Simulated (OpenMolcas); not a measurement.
**GaSiH4F (SMILES [F][GaH][SiH3]): a chain of runs**

We compute the energy (HF/ANO-RCC-MB), then a single-point energy (CASSCF(2,2)/ANO-RCC-VDZP), then an energy scan (CASPT2(2,2)/ANO-RCC-VDZP), then the energy along one coordinate (SC-NEVPT2(2,2)/ANO-RCC-VDZP), then the energy along one coordinate (MC-PDFT[tPBE](2,2)/ANO-RCC-VDZP) of GaSiH4F. 

The calculation is run with OpenMolcas 26.06.

## 1. The structure to begin with

GaSiH4F: 7 atoms, total charge 0, spin state singlet. As SMILES, `[F][GaH][SiH3]`. The shape is that of a PBE0-D4/def2-TZVP optimisation.

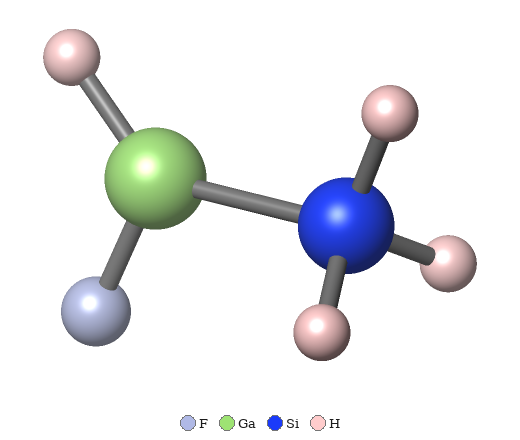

The structure, seen from a chosen angle (fluorine light blue, gallium green, silicon blue, hydrogen pink).

## 2. A single-point energy at HF/ANO-RCC-MB (DKH2) (run 1)

geom.xyz

```xyz
7

F      0.231600    -2.152100     1.342200
Ga     0.019100    -0.400000     1.279300
Si    -0.029700     0.450800    -0.970800
H     -0.096900     0.235400     2.704700
H     -1.196100    -0.125700    -1.691600
H     -0.144400     1.933400    -0.983000
H      1.216400     0.058100    -1.680800
```

step1.inp

```
* FGaH4Si Hartree-Fock

&GATEWAY
 Coord=geom.xyz
 Basis=ANO-RCC-MB
 Group=NoSym

&SEWARD

&SCF
 PrOrbitals=0

&LOCALISATION
 Occupied
 Freeze
 Pipek-Mezey

&LOCALISATION
 FileOrb=$Project.LocOrb
 Virtual
 Pipek-Mezey
```

Started as:

```bash
$ export MOLCAS_MEM=1860
$ pymolcas step1.inp > step1.log
```

Log, shortened:

```text
--- Start Module: gateway ---
[...]
--- Stop Module: gateway /rc=_RC_ALL_IS_WELL_ ---
[...]
      Basis functions           36
[...]
       Convergence after   9 Iterations
[...]
::    Total SCF energy                              -2333.4488936496
[...]
      Total spin, S                                     0.0000000000
[...]
      Total electronic charge=   58.000000
      Total            charge=   -0.000000
[...]
      Dipole Moment (debye):
      Origin of the operator (angstrom)=    0.0389   -0.4480    0.7075
                   X= -2.5537E-01               Y=  2.1112E+00               Z=  3.4611E-02           Total=  2.1268E+00
      Quadrupole Moment (debye*angstrom):
[...]
--- Start Module: localisation ---
[...]
--- Stop Module: localisation /rc=_RC_ALL_IS_WELL_ ---
--- Start Module: localisation ---
[...]
--- Stop Module: localisation /rc=_RC_ALL_IS_WELL_ ---
[...]
```

Wall time 11 s (1 thread of AMD EPYC 7R43 (Zen 3), shared host); peak memory 0.41 GiB.

## 3. The energy at CASSCF(2,2)/ANO-RCC-VDZP (DKH2, RICD fitting) (run 2)

geom.xyz is that of step 2.

step2.input

```
&gateway
 coord
 geom.xyz
 basis
 ANO-RCC-MB
 group
 NoSym

&seward

&rasscf
 fileorb
 $CurrDir/step1.LocOrb
 alter
 2
 1 16 29
 1 30 32
 spin
 1
 nactel
 2 0 0
 inactive
 28
 ras2
 2
 orblisting
 Nothing
>>> COPY $Project.RunFile RUNFIL1
>>> COPY $Project.RasOrb INPORB

&gateway
 coord
 geom.xyz
 basis
 ANO-RCC-VDZP
 group
 NoSym
 ricd

&seward
>>> COPY $Project.RunFile RUNFIL2

&expbas

&rasscf
 fileorb
 $Project.ExpOrb
 spin
 1
 nactel
 2 0 0
 inactive
 28
 ras2
 2
 orblisting
 Nothing
 orbappear
 Compact
```

Started as:

```bash
$ export MOLCAS_MEM=1860
$ pymolcas step2.input > step2.log
```

Log, shortened:

```text
--- Start Module: gateway ---
[...]
      Basis functions           36
[...]
      Number of active orbitals                  2
[...]
      Spin quantum number                      0.0
[...]
      Active orbitals                            2
[...]
      Number of CSFs                             3
[...]
      Number of root(s) required                 1
[...]
      Convergence after 14 iterations
[...]
      printout of CI-coefficients larger than  0.05 for root  1
      energy=   -2333.459670
      conf/sym  11     Coeff  Weight
             1  20   0.99532 0.99066
             3  02  -0.09667 0.00934
      Natural orbitals and occupation numbers for root  1
      sym 1:   1.981311   0.018689
      ************************************************************************************************************************
      *                                                    Final results                                                     *
[...]
::    RASSCF root number  1 Total energy:  -2333.45966959
[...]
      Basis functions           79
[...]
      Convergence after 20 iterations
[...]
::    RASSCF root number  1 Total energy:  -2333.63255345
[...]
      Total electronic charge=   58.000000
      Total            charge=   -0.000000
[...]
```

Run time: 28 s. Hardware: 1 thread of AMD EPYC 7R43 (Zen 3), shared host; peak memory 0.41 GiB.

## 4. The energy along one coordinate at CASPT2(2,2)/ANO-RCC-VDZP (DKH2, RICD fitting, ipea shift 0.25 Eh, pt2 variant SS) (run 3)

step3.input

```
>>> COPY $CurrDir/step2.RasOrb $Project.RasOrb
>>> ForEach K in (1, 2, 3, 4, 5, 6, 7, 8, 9)

&gateway
  coord
  $CurrDir/point$K.xyz
  basis
  ANO-RCC-VDZP
  group
  NoSym
  ricd

&seward

&rasscf
  fileorb
  $Project.RasOrb
  spin
  1
  nactel
  2 0 0
  inactive
  28
  ras2
  2
  orblisting
  Nothing
  orbappear
  Compact

&caspt2
  imaginary
  0.2
  frozen
  15
>>> EndDo
```

Started as:

```bash
$ export MOLCAS_MEM=1860
$ pymolcas step3.input > step3.log
```

Log:

```text
--- Start Module: gateway ---

                                              &GATEWAY

                       available to each process: 1.9 GB of memory, 1 thread

++    Symmetry information:
      ---------------------

                    Character Table for C1

                             E
                    a        1  x, y, xy, Rz, z, xz, Ry, yz, Rx, I
--

++    Basis set information:
      ----------------------

      Basis set label: F.ANO-RCC...3S2P1D.

      Electronic valence basis set:
      ------------------
      Associated Effective Charge   9.000000 au
      Associated Actual Charge      9.000000 au
      Nuclear Model: Point charge

      Shell  nPrim  nBasis  Cartesian Spherical Contaminant
         s      14       3        X
         p       9       2        X
         d       4       1                 X

      Basis set label: GA.ANO-RCC...5S4P2D.

      Electronic valence basis set:
      ------------------
      Associated Effective Charge  31.000000 au
      Associated Actual Charge     31.000000 au
      Nuclear Model: Point charge

      Shell  nPrim  nBasis  Cartesian Spherical Contaminant
         s      20       5        X
         p      17       4        X
         d      11       2                 X

      Basis set label: SI.ANO-RCC...4S3P1D.

      Electronic valence basis set:
      ------------------
      Associated Effective Charge  14.000000 au
      Associated Actual Charge     14.000000 au
      Nuclear Model: Point charge

      Shell  nPrim  nBasis  Cartesian Spherical Contaminant
         s      17       4        X
         p      12       3        X
         d       5       1                 X

      Basis set label: H.ANO-RCC...2S1P.

      Electronic valence basis set:
      ------------------
      Associated Effective Charge   1.000000 au
      Associated Actual Charge      1.000000 au
      Nuclear Model: Point charge

      Shell  nPrim  nBasis  Cartesian Spherical Contaminant
         s       8       2        X
         p       4       1        X
--

++    Molecular structure info:
      -------------------------

                    ************************************************
                    **** Cartesian Coordinates / bohr, angstrom ****
                    ************************************************

     Center  Label                x              y              z                     x              y              z
        1      F1               0.397400      -3.734930       2.524474              0.210295      -1.976440       1.335894
        2      GA2              0.036094      -0.755890       2.417527              0.019100      -0.400000       1.279300
        3      SI3             -0.056125       0.851889      -1.834546             -0.029700       0.450800      -0.970800
        4      H4              -0.183114       0.444842       5.111142             -0.096900       0.235400       2.704700
        5      H5              -2.260301      -0.237539      -3.196661             -1.196100      -0.125700      -1.691600
        6      H6              -0.272876       3.653596      -1.857601             -0.144400       1.933400      -0.983000
        7      H7               2.298663       0.109793      -3.176252              1.216400       0.058100      -1.680800

                    ***************************************
                    *    InterNuclear Distances / bohr    *
                    ***************************************

               1 F1            2 GA2           3 SI3           4 H4            5 H5            6 H6
    1 F1       0.000000
    2 GA2      3.002775        0.000000
    3 SI3      6.343946        4.546821        0.000000
    4 H4       4.949580        2.957258        6.958764        0.000000
    5 H5       7.212940        6.087793        2.810801        8.590689        0.000000
    6 H6       8.616390        6.149451        2.810174        7.672519        4.569887        0.000000
    7 H7       7.134071        6.095817        2.809965        8.657504        4.572222        4.572767

               7 H7
    7 H7       0.000000

                    *******************************************
                    *    InterNuclear Distances / angstrom    *
                    *******************************************

               1 F1            2 GA2           3 SI3           4 H4            5 H5            6 H6
    1 F1       0.000000
    2 GA2      1.589000        0.000000
    3 SI3      3.357071        2.406074        0.000000
    4 H4       2.619205        1.564914        3.682419        0.000000
    5 H5       3.816924        3.221521        1.487412        4.545997        0.000000
    6 H6       4.559597        3.254150        1.487080        4.060122        2.418280        0.000000
    7 H7       3.775188        3.225767        1.486970        4.581354        2.419516        2.419804

               7 H7
    7 H7       0.000000

                    **************************************
                    *    Valence Bond Angles / degree    *
                    **************************************
                          Atom centers                 Phi
                      5 H5       3 SI3      6 H6       108.78
                      5 H5       3 SI3      7 H7       108.87
                      6 H6       3 SI3      7 H7       108.91
--

            Nuclear Potential Energy            257.27565018 au

--- Stop Module: gateway /rc=_RC_ALL_IS_WELL_ ---
--- Module gateway spent 3 seconds ---

--- Start Module: seward ---

                                              &SEWARD

                       available to each process: 1.9 GB of memory, 1 thread

[... 135 lines left out ...]
      Convergence after 12 iterations
[... 12 lines left out ...]
      conf/sym  11     Coeff  Weight
[... 14 lines left out ...]
      RASSCF energy for state  1                  -2333.61079164
[... 42 lines left out ...]
      Dipole Moment (debye):
[... 122 lines left out ...]
      Imaginary shift                            0.20
[... 49 lines left out ...]
      Total energy:           -2334.1622618453
[... 299 lines left out ...]
                                         RASSCF iterations: Energy and convergence statistics
[... 22 lines left out ...]
      energy=   -2333.632553
[... 11 lines left out ...]
++    Final optimization conditions:
[... 17 lines left out ...]
      Von Neumann Entropy (Root   1) =  0.07341
[... 109 lines left out ...]
 ###    WARNING: User changed nr of frozen orbitals.                         ###
[... 87 lines left out ...]
      Reference energy:       -2333.6325527074
[... 233 lines left out ...]
      Nuclear repulsion energy =  238.47039329
[... 90 lines left out ...]
      printout of CI-coefficients larger than  0.05 for root  1
[... 9 lines left out ...]
      *                                                    Final results                                                     *
[... 19 lines left out ...]
::    RASSCF root number  1 Total energy:  -2333.62440349
[... 98 lines left out ...]
      Spin density orbitals for root   1 are written to the SPDORB.1 file
[... 99 lines left out ...]
  FINAL CASPT2 RESULT:
[... 30 lines left out ...]
::    CASPT2 Root  1     Total energy:  -2334.17423035
[... 291 lines left out ...]
      Note: transformation to natural orbitals
[... 8 lines left out ...]
      Natural orbitals and occupation numbers for root  1
[... 20 lines left out ...]
      Final state energy(ies):
[... 100 lines left out ...]
      Natural orbitals for root   1 are written to the RASORB.1 file
[... 72 lines left out ...]
 Compute H0 matrices for state    1
[... 35 lines left out ...]
      Reference weight:           0.86925
[... 306 lines left out ...]
      Convergence after 19 iterations
[... 12 lines left out ...]
      conf/sym  11     Coeff  Weight
[... 14 lines left out ...]
      RASSCF energy for state  1                  -2333.55204604
[... 42 lines left out ...]
      Dipole Moment (debye):
[... 122 lines left out ...]
      Imaginary shift                            0.20
[... 51 lines left out ...]
      Total energy:           -2334.0978760503
[... 297 lines left out ...]
                                         RASSCF iterations: Energy and convergence statistics
[... 22 lines left out ...]
      energy=   -2333.509465
[... 11 lines left out ...]
++    Final optimization conditions:
[... 17 lines left out ...]
      Von Neumann Entropy (Root   1) =  0.34539
[... 106 lines left out ...]
 ###    WARNING: User changed nr of frozen orbitals.                         ###
[... 89 lines left out ...]
      Reference energy:       -2333.5094649312
[... 232 lines left out ...]
      Nuclear repulsion energy =  198.01107431
[... 90 lines left out ...]
      printout of CI-coefficients larger than  0.05 for root  1
[... 9 lines left out ...]
      *                                                    Final results                                                     *
[... 19 lines left out ...]
::    RASSCF root number  1 Total energy:  -2333.48083256
[... 96 lines left out ...]
      Spin density orbitals for root   1 are written to the SPDORB.1 file
[... 97 lines left out ...]
  FINAL CASPT2 RESULT:
[... 30 lines left out ...]
::    CASPT2 Root  1     Total energy:  -2334.00029732
[... 291 lines left out ...]
      Note: transformation to natural orbitals
[... 8 lines left out ...]
      Natural orbitals and occupation numbers for root  1
[... 20 lines left out ...]
      Final state energy(ies):
[... 97 lines left out ...]
      Natural orbitals for root   1 are written to the RASORB.1 file
[... 72 lines left out ...]
 Compute H0 matrices for state    1
[... 32 lines left out ...]
      Reference weight:           0.87724
[... 306 lines left out ...]
      Convergence after 12 iterations
[... 12 lines left out ...]
      conf/sym  11     Coeff  Weight
[... 14 lines left out ...]
      RASSCF energy for state  1                  -2333.46894840
[... 42 lines left out ...]
      Dipole Moment (debye):
[... 46 lines left out ...]
      NBO located      1.000 non-bonded electrons on atom GA2
      NBO located      1.000 non-bonded electrons on atom GA2
      NBO located      1.000 non-bonded electrons on atom GA2
      NBO located      1.000 non-bonded electrons on atom GA2
      NBO located      1.000 non-bonded electrons on atom GA2
      NBO located      1.000 non-bonded electrons on atom GA2
      NBO located      1.000 non-bonded electrons on atom GA2
      NBO located      1.007 non-bonded electrons on atom SI3
      NBO located      1.000 non-bonded electrons on atom SI3
      NBO located      0.999 non-bonded electrons on atom SI3
      NBO located      1.000 non-bonded electrons on atom SI3
      NBO located      1.000 non-bonded electrons on atom SI3
      The remaining    9.835 electrons are to be considered as diffuse
--

--

      Average orbitals are written to the RASORB file
      Natural orbitals for root   1 are written to the RASORB.1 file
      Spin density orbitals for root   1 are written to the SPDORB.1 file

--- Stop Module: rasscf /rc=_RC_ALL_IS_WELL_ ---
--- Module rasscf spent 5 seconds ---

--- Start Module: caspt2 ---

                                              &CASPT2

                       available to each process: 1.9 GB of memory, 1 thread

 ###############################################################################
 ###    WARNING: User changed nr of frozen orbitals.                         ###
 ###############################################################################

++    Wave function specifications:
      -----------------------------

      Number of closed shell electrons          26
      Number of electrons in active shells       2
      Max number of holes in RAS1 space          0
      Max number of electrons in RAS3 space      0
      Number of inactive orbitals               13
      Number of active orbitals                  2
      Number of secondary orbitals              49
      Spin quantum number                      0.0
      State symmetry                             1
      Number of CSFs                             3
      Number of CASSCF root(s) available         1
      CASPT2 state passed to geometry opt.       1
      A file JOBMIX will be created
      This is a CASSCF or RASSCF reference function
--

++    Orbital specifications:
      -----------------------

      Symmetry species                           1
                                                 a
      Frozen orbitals                           15
      Inactive orbitals                         13
      Active orbitals                            2
      Secondary orbitals                        49
      Deleted orbitals                           0
      Number of basis functions                 79
--

++    CASPT2 specifications:
      ----------------------

      Type of calculation                        SS-CASPT2
      Fock operator                              state-specific
      IPEA shift                                 0.25
      Real shift                                 0.00
      Imaginary shift                            0.20
      The input orbitals will be transformed to quasi-canonical
--

--------------------------------------------------------------------------------
 Estimated memory requirements:
  POLY3 :                   250070
  RHS:                      489334
  SIGMA :                   472950
  PRPCTL:                        0
 Available workspace:    232487458

++ CASPT2 computation for group   1

********************************************************************************
 Multi-State initialization phase begins for group   1
--------------------------------------------------------------------------------
********************************************************************************
 Compute H0 matrices for state    1
--------------------------------------------------------------------------------
--------------------------------------------------------------------------------
 H0 matrices have been computed.

********************************************************************************
  CASPT2 EQUATION SOLUTION
--------------------------------------------------------------------------------

  Total nr of CASPT2 parameters:
   Before reduction:      292985
   After  reduction:      286179

 Variance of |WF0>:       2.5343373798

 The contributions to the second order correlation energy in atomic units.
-----------------------------------------------------------------------------------------------------------------------------
  IT.      VJTU        VJTI        ATVX        AIVX        VJAI        BVAT        BJAT        BJAI        TOTAL       RNORM
-----------------------------------------------------------------------------------------------------------------------------
   1     0.000000   -0.000008    0.000000   -0.010957   -0.016472   -0.000014   -0.049779   -0.425185   -0.502415    0.000965
   2     0.000000   -0.000009    0.000000   -0.010980   -0.016477   -0.000014   -0.049835   -0.425191   -0.502505    0.000074
   3     0.000000   -0.000009    0.000000   -0.010980   -0.016477   -0.000014   -0.049835   -0.425191   -0.502506    0.000011
-----------------------------------------------------------------------------------------------------------------------------

  FINAL CASPT2 RESULT:

      Reference energy:       -2333.4689483998
      E2 (Non-variational):      -0.5025055311
      Shift correction:          -0.0022432027
      E2 (Variational):          -0.5047487338
      Total energy:           -2333.9736971336
      Residual norm:              0.0000009125
      Reference weight:           0.87834

      Contributions to the CASPT2 correlation energy
      Active & Virtual Only:         -0.0000138237
      One Inactive Excited:          -0.0608150507
      Two Inactive Excited:          -0.4416766567

++ Denominators, etc.
--------------------------------------------------------------------------------------------------------------
 Report on small energy denominators, large coefficients, and large energy contributions.
CASE  SYMM ACTIVE-MIX  NON-ACTIVE INDICES          DENOMINATOR     RHS VALUE       COEFFICIENT     CONTRIBUTION
VJTU     1  Mu1.0001  In1.025                       0.28178397      0.00000001      0.00028090      0.00000000
VJTU     1  Mu1.0001  In1.026                       0.22105458     -0.00000000      0.00001479     -0.00000000
VJTU     1  Mu1.0001  In1.027                       0.21782256      0.00000000     -0.00019331     -0.00000000
[... 25 lines of this table left out ...]
BJAIM    1  Se1.076 In1.023 Se1.076 In1.024         6.96549457      0.25451718     -0.03650961     -0.00929232
--

   (Skipping property calculation,
    use PROP keyword to activate)
--

  Total CASPT2 energies:
::    CASPT2 Root  1     Total energy:  -2333.97369713

  A NEW JOBIPH FILE NAMED 'JOBMIX' IS PREPARED.
********************************************************************************
--- Stop Module: caspt2 /rc=_RC_ALL_IS_WELL_ ---
--- Module caspt2 spent 1 second ---

>>> END FOREACH

.##################.
.# Happy landing! #.
.##################.

    Timing: Wall=147.55 User=129.70 System=16.66
```

Wall time 2.5 min (1 thread of AMD EPYC 7R43 (Zen 3), shared host); peak memory 0.24 GiB.

The scan, from its lowest point:

```
Ga2–F1 (Å)  energy (kJ/mol)
     1.589             55.2
     1.766              0.0
     1.943             23.7
     2.208            106.1
     2.561            224.2
     3.002            350.2
     3.532            480.4
     4.239            538.5
     5.298            550.2
```

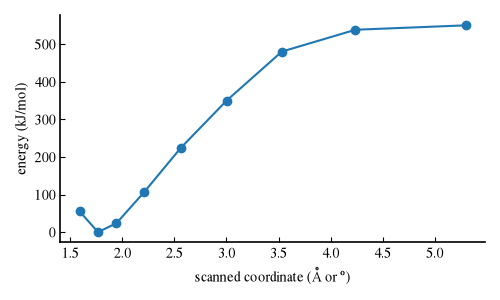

Energy along the scan.

(Part 1 of 3 ends here.)
